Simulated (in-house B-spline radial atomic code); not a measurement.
# Bi⁴⁹⁺: excited configurations in jj coupling

Wanted: excitation energies of Bi⁴⁹⁺ as differences of total energies (ΔSCF).

The numbers are computed with in-house B-spline radial atomic code version 1 (Dirac-Hartree-Fock, average of configuration, Fermi nucleus, basis-set limit), except any that are marked as measured or tabulated.

### Step 1. The atom as given

| Item | Value |
| --- | --- |
| element | bismuth (Z = 83) |
| charge | +49 |
| electrons | 34 |
| configuration | 1s2 2s2 2p6 3s2 3p6 3d10 4s2 4p-2 4p+2 |
| Hamiltonian | Dirac-Coulomb |
| nucleus | Fermi, rms radius 5.521 fm |

In configurations, a minus sign after the shell means j = l − 1/2 and a plus sign j = l + 1/2; the count of electrons follows.

Settings, as recorded:

```ini
Z = 83
electrons = 34.0
configuration = 1s2 2s2 2p6 3s2 3p6 3d10 4s2 4p-2 4p+2
hamiltonian = dirac
method = hf
spin_polarised = False
nucleus = fermi
rms_radius = 5.5211
mass_number = 209
atomic_mass = 208.980398599
speed_of_light = 137.035999084
```

From the earlier run of the reference: total energy -19832.761248 hartree. Levels, eight at most:

```
orbital  occupation  energy (eV)  <r> (bohr)
  3s1/2           2     -6512.94      0.1681
  3p1/2           2     -6218.85      0.1586
  3p3/2           4     -5668.28      0.1740
  3d3/2           4     -5201.89      0.1509
  3d5/2           6     -5085.10      0.1555
  4s1/2           2     -3081.87      0.3379
  4p1/2           2     -2950.18      0.3337
  4p3/2           2     -2773.08      0.3553
```

### Step 2. Run with 1s2 2s2 2p6 3s2 3p6 3d10 4s1 4p-2 4p+2 7p+1

Changes to the settings of step 1:

```diff
@@ -2,3 +2,3 @@
 electrons = 34.0
-configuration = 1s2 2s2 2p6 3s2 3p6 3d10 4s2 4p-2 4p+2
+configuration = 1s2 2s2 2p6 3s2 3p6 3d10 4s1 4p-2 4p+2 7p+1
 hamiltonian = dirac
```

Results of the run (chosen fields of its result record, rounded):

```text
{
  "status": "converged",
  "iterations": 8,
  "energy [hartree]": {"total": -19748.7695894, "kinetic": 23333.5742437, "nuclear": -46532.802346, "coulomb": 3734.40774059, "exact_exchange": -283.949227727},
  "breit [hartree]": {"gaunt": 27.75788, "retardation": -2.865577, "frequency_dependence": -0.5921168},
  "qed [hartree]": {"self_energy": 21.95224, "uehling": -4.738016, "wichmann_kroll": 0.2217286},
  "recoil [hartree]": 0.03249896,
  "total_with_corrections [hartree]": -19707.0009571,
  "orbitals [hartree, bohr; first row names the columns]": [
    ["name", "occ", "eps", "<r>"],
    ["1s1/2", 2.0, -3446.9997, 0.015794],
    ["2s1/2", 2.0, -703.91399, 0.065659],
    ["2p1/2", 2.0, -679.36585, 0.053864],
    ["2p3/2", 4.0, -593.67817, 0.062833],
    ["3s1/2", 2.0, -241.35315, 0.16812],
    ["3p1/2", 2.0, -230.64878, 0.1585],
    ["3p3/2", 4.0, -210.37755, 0.17378],
    ["3d3/2", 4.0, -193.31422, 0.15068],
    ["3d5/2", 6.0, -189.01054, 0.15528],
    ["4s1/2", 1.0, -114.92025, 0.33645],
    ["4p1/2", 2.0, -109.79485, 0.33232],
    ["4p3/2", 2.0, -103.22538, 0.35389],
    ["7p3/2", 1.0, -29.244392, 1.2651]
  ],
  "sum_r [bohr^k]": {"-1": 560.7006, "1": 6.378749, "2": 3.024692},
  "energy_minus_base [hartree]": 83.9916591,
  "energy_minus_base_with_corrections [hartree]": 83.8218859
}
```

It took 0.37 s on 1 thread, shared host.

energy_minus_base is the energy less that of the reference run.

### Step 3. Run with 1s2 2s2 2p6 3s2 3p6 3d10 4s2 4p+3 5p-1

Changes to the settings of step 2:

```diff
@@ -2,3 +2,3 @@
 electrons = 34.0
-configuration = 1s2 2s2 2p6 3s2 3p6 3d10 4s1 4p-2 4p+2 7p+1
+configuration = 1s2 2s2 2p6 3s2 3p6 3d10 4s2 4p+3 5p-1
 hamiltonian = dirac
```

From the record:

```text
{
  "status": "converged",
  "iterations": 8,
  "energy [hartree]": {"total": -19781.5800261, "kinetic": 23359.8357141, "nuclear": -46619.1357896, "coulomb": 3763.93626052, "exact_exchange": -286.216211125},
  "breit [hartree]": {"gaunt": 27.69374, "retardation": -2.864616, "frequency_dependence": -0.6020575},
  "qed [hartree]": {"self_energy": 22.05115, "uehling": -4.755722, "wichmann_kroll": 0.2224798},
  "recoil [hartree]": 0.03274925,
  "total_with_corrections [hartree]": -19739.8023035,
  "orbitals [hartree, bohr; first row names the columns]": [
    ["name", "occ", "eps", "<r>"],
    ["1s1/2", 2.0, -3446.2446, 0.015793],
    ["2s1/2", 2.0, -703.10173, 0.065648],
    ["2p1/2", 2.0, -678.36872, 0.053878],
    ["2p3/2", 4.0, -592.85606, 0.062827],
    ["3s1/2", 2.0, -240.60674, 0.16792],
    ["3p1/2", 2.0, -229.62998, 0.15874],
    ["3p3/2", 4.0, -209.6105, 0.17378],
    ["3d3/2", 4.0, -192.42222, 0.1507],
    ["3d5/2", 6.0, -188.18523, 0.1553],
    ["4s1/2", 2.0, -113.84477, 0.33711],
    ["4p3/2", 3.0, -102.56479, 0.35416],
    ["5p1/2", 1.0, -63.906091, 0.571]
  ],
  "sum_r [bohr^k]": {"-1": 561.7411, "1": 5.71268, "2": 1.623037},
  "energy_minus_base [hartree]": 51.1812224,
  "energy_minus_base_with_corrections [hartree]": 51.0205395
}
```

It took 0.31 s on 1 thread, shared host.

### Step 4. Configuration 1s2 2s2 2p6 3s2 3p6 3d10 4s1 4p-2 4p+2 6f+1

Changes to the settings of step 3:

```diff
@@ -2,3 +2,3 @@
 electrons = 34.0
-configuration = 1s2 2s2 2p6 3s2 3p6 3d10 4s2 4p+3 5p-1
+configuration = 1s2 2s2 2p6 3s2 3p6 3d10 4s1 4p-2 4p+2 6f+1
 hamiltonian = dirac
```

From the record:

```text
{
  "status": "converged",
  "iterations": 8,
  "energy [hartree]": {"total": -19756.1246693, "kinetic": 23340.1600147, "nuclear": -46559.2936868, "coulomb": 3747.05263269, "exact_exchange": -284.043629928},
  "breit [hartree]": {"gaunt": 27.74323, "retardation": -2.863518, "frequency_dependence": -0.5907292},
  "qed [hartree]": {"self_energy": 21.94991, "uehling": -4.737987, "wichmann_kroll": 0.2217261},
  "recoil [hartree]": 0.03251416,
  "total_with_corrections [hartree]": -19714.3695274,
  "orbitals [hartree, bohr; first row names the columns]": [
    ["name", "occ", "eps", "<r>"],
    ["1s1/2", 2.0, -3446.6676, 0.015793],
    ["2s1/2", 2.0, -703.5295, 0.065657],
    ["2p1/2", 2.0, -678.99363, 0.053861],
    ["2p3/2", 4.0, -593.29344, 0.062831],
    ["3s1/2", 2.0, -240.95539, 0.16813],
    ["3p1/2", 2.0, -230.24774, 0.15851],
    ["3p3/2", 4.0, -209.98304, 0.17381],
    ["3d3/2", 4.0, -192.90913, 0.1507],
    ["3d5/2", 6.0, -188.61959, 0.1553],
    ["4s1/2", 1.0, -114.57936, 0.3366],
    ["4p1/2", 2.0, -109.45398, 0.33247],
    ["4p3/2", 2.0, -102.89027, 0.35413],
    ["6f7/2", 1.0, -36.600098, 0.90348]
  ],
  "sum_r [bohr^k]": {"-1": 561.0198, "1": 6.0183, "2": 2.163728},
  "energy_minus_base [hartree]": 76.6365792,
  "energy_minus_base_with_corrections [hartree]": 76.4533156
}
```

It took 0.39 s on 1 thread, shared host.

### Step 5. 1s2 2s2 2p6 3s2 3p6 3d10 4s2 4p-1 4p+2 5f+1

Changes to the settings of step 4:

```diff
@@ -2,3 +2,3 @@
 electrons = 34.0
-configuration = 1s2 2s2 2p6 3s2 3p6 3d10 4s1 4p-2 4p+2 6f+1
+configuration = 1s2 2s2 2p6 3s2 3p6 3d10 4s2 4p-1 4p+2 5f+1
 hamiltonian = dirac
```

From the record:

```text
{
  "status": "converged",
  "iterations": 8,
  "energy [hartree]": {"total": -19777.6354757, "kinetic": 23363.2904979, "nuclear": -46622.152224, "coulomb": 3765.89050142, "exact_exchange": -284.664250899},
  "breit [hartree]": {"gaunt": 27.678, "retardation": -2.856472, "frequency_dependence": -0.5916406},
  "qed [hartree]": {"self_energy": 22.04329, "uehling": -4.75733, "wichmann_kroll": 0.222562},
  "recoil [hartree]": 0.03270664,
  "total_with_corrections [hartree]": -19735.8643603,
  "orbitals [hartree, bohr; first row names the columns]": [
    ["name", "occ", "eps", "<r>"],
    ["1s1/2", 2.0, -3446.2284, 0.015793],
    ["2s1/2", 2.0, -703.01486, 0.065644],
    ["2p1/2", 2.0, -678.36675, 0.053868],
    ["2p3/2", 4.0, -592.74413, 0.062827],
    ["3s1/2", 2.0, -240.44767, 0.16795],
    ["3p1/2", 2.0, -229.55436, 0.15873],
    ["3p3/2", 4.0, -209.41974, 0.17383],
    ["3d3/2", 4.0, -192.28381, 0.15071],
    ["3d5/2", 6.0, -188.04037, 0.15533],
    ["4s1/2", 2.0, -113.77138, 0.33715],
    ["4p1/2", 1.0, -109.23945, 0.33242],
    ["4p3/2", 2.0, -102.54929, 0.35429],
    ["5f7/2", 1.0, -53.271405, 0.58215]
  ],
  "sum_r [bohr^k]": {"-1": 561.7774, "1": 5.702869, "2": 1.626236},
  "energy_minus_base [hartree]": 55.1257728,
  "energy_minus_base_with_corrections [hartree]": 54.9584827
}
```

Run time: 0.38 s. Hardware: 1 thread, shared host.

### Step 6. Configuration 1s2 2s2 2p6 3s2 3p6 3d-3 3d+6 4s2 4p+4 7f-1

Changes to the settings of step 5:

```diff
@@ -2,3 +2,3 @@
 electrons = 34.0
-configuration = 1s2 2s2 2p6 3s2 3p6 3d10 4s2 4p-1 4p+2 5f+1
+configuration = 1s2 2s2 2p6 3s2 3p6 3d-3 3d+6 4s2 4p+4 7f-1
 hamiltonian = dirac
```

From the record:

```text
{
  "status": "converged",
  "iterations": 8,
  "energy [hartree]": {"total": -19655.2883711, "kinetic": 23222.8012725, "nuclear": -46248.7910152, "coulomb": 3650.75250255, "exact_exchange": -280.051130969},
  "breit [hartree]": {"gaunt": 27.47191, "retardation": -2.848787, "frequency_dependence": -0.6145061},
  "qed [hartree]": {"self_energy": 22.07796, "uehling": -4.756937, "wichmann_kroll": 0.2225313},
  "recoil [hartree]": 0.03281525,
  "total_with_corrections [hartree]": -19613.703381,
  "orbitals [hartree, bohr; first row names the columns]": [
    ["name", "occ", "eps", "<r>"],
    ["1s1/2", 2.0, -3450.7838, 0.015793],
    ["2s1/2", 2.0, -707.50333, 0.065614],
    ["2p1/2", 2.0, -682.63858, 0.053839],
    ["2p3/2", 4.0, -597.36264, 0.062781],
    ["3s1/2", 2.0, -243.59349, 0.16731],
    ["3p1/2", 2.0, -232.40276, 0.15818],
    ["3p3/2", 4.0, -212.61699, 0.17276],
    ["3d3/2", 3.0, -195.74262, 0.1498],
    ["3d5/2", 6.0, -191.52485, 0.15434],
    ["4s1/2", 2.0, -115.62029, 0.33511],
    ["4p3/2", 4.0, -104.08899, 0.35191],
    ["7f5/2", 1.0, -26.851067, 1.2758]
  ],
  "sum_r [bohr^k]": {"-1": 557.2791, "1": 6.592697, "2": 3.196456},
  "energy_minus_base [hartree]": 177.472877,
  "energy_minus_base_with_corrections [hartree]": 177.119462
}
```

Run time: 0.38 s. Hardware: 1 thread, shared host.

### Step 7. Run with 1s2 2s2 2p6 3s2 3p6 3d10 4s2 4p+4

Changes to the settings of step 6:

```diff
@@ -2,3 +2,3 @@
 electrons = 34.0
-configuration = 1s2 2s2 2p6 3s2 3p6 3d-3 3d+6 4s2 4p+4 7f-1
+configuration = 1s2 2s2 2p6 3s2 3p6 3d10 4s2 4p+4
 hamiltonian = dirac
```

From the record:

```text
{
  "status": "converged",
  "iterations": 8,
  "energy [hartree]": {"total": -19819.6281049, "kinetic": 23391.9625401, "nuclear": -46720.9526424, "coulomb": 3799.41979368, "exact_exchange": -290.057796237},
  "breit [hartree]": {"gaunt": 27.73693, "retardation": -2.877187, "frequency_dependence": -0.6119101},
  "qed [hartree]": {"self_energy": 22.05757, "uehling": -4.753918, "wichmann_kroll": 0.2223915},
  "recoil [hartree]": 0.03281841,
  "total_with_corrections [hartree]": -19777.8214172,
  "orbitals [hartree, bohr; first row names the columns]": [
    ["name", "occ", "eps", "<r>"],
    ["1s1/2", 2.0, -3445.0014, 0.015793],
    ["2s1/2", 2.0, -701.95775, 0.065654],
    ["2p1/2", 2.0, -677.14898, 0.053888],
    ["2p3/2", 4.0, -591.73478, 0.062829],
    ["3s1/2", 2.0, -239.66348, 0.16798],
    ["3p1/2", 2.0, -228.61713, 0.15886],
    ["3p3/2", 4.0, -208.71431, 0.17367],
    ["3d3/2", 4.0, -191.42375, 0.15081],
    ["3d5/2", 6.0, -187.2186, 0.15542],
    ["4s1/2", 2.0, -113.40277, 0.33789],
    ["4p3/2", 4.0, -101.97006, 0.35533]
  ],
  "sum_r [bohr^k]": {"-1": 562.9678, "1": 5.503227, "2": 1.403524},
  "energy_minus_base [hartree]": 13.1331436,
  "energy_minus_base_with_corrections [hartree]": 13.0014258
}
```

Run time: 0.26 s. Hardware: 1 thread, shared host.

### Step 8. The excitation energies

| net move | configuration | energy above the reference (eV) | with Breit, QED, recoil (eV) | largest <r> (bohr) |
| --- | --- | --- | --- | --- |
| 2×4p1/2 → 2×4p3/2 | 1s2 2s2 2p6 3s2 3p6 3d10 4s2 4p+4 | 357.37 | 353.79 | 0.355 |
| 2×4p1/2 → 4p3/2, 5p1/2 | 1s2 2s2 2p6 3s2 3p6 3d10 4s2 4p+3 5p-1 | 1392.71 | 1388.34 | 0.571 |
| 4p1/2 → 5f7/2 | 1s2 2s2 2p6 3s2 3p6 3d10 4s2 4p-1 4p+2 5f+1 | 1500.05 | 1495.50 | 0.582 |
| 4s → 6f7/2 | 1s2 2s2 2p6 3s2 3p6 3d10 4s1 4p-2 4p+2 6f+1 | 2085.39 | 2080.40 | 0.903 |
| 4s → 7p3/2 | 1s2 2s2 2p6 3s2 3p6 3d10 4s1 4p-2 4p+2 7p+1 | 2285.53 | 2280.91 | 1.27 |
| 3d3/2, 2×4p1/2 → 2×4p3/2, 7f5/2 | 1s2 2s2 2p6 3s2 3p6 3d-3 3d+6 4s2 4p+4 7f-1 | 4829.28 | 4819.67 | 1.28 |

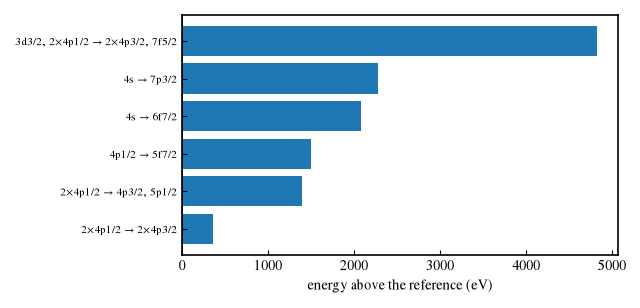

The configurations in order of energy, labelled by the net move of electrons.

What this shows: The lowest of them is 2×4p1/2 → 2×4p3/2 at 357.37 eV and the highest 3d3/2, 2×4p1/2 → 2×4p3/2, 7f5/2 at 4829.28 eV. 1 of them lies more than 2 % above the ionisation threshold that Koopmans' theorem gives (2773.08 eV), where such states can decay by emitting an electron. Two partly filled shells share a symmetry and can mix in the average, which may lower the energy, for: 4s → 7p3/2. These are averages over configurations, without correlation, not spectroscopic levels.
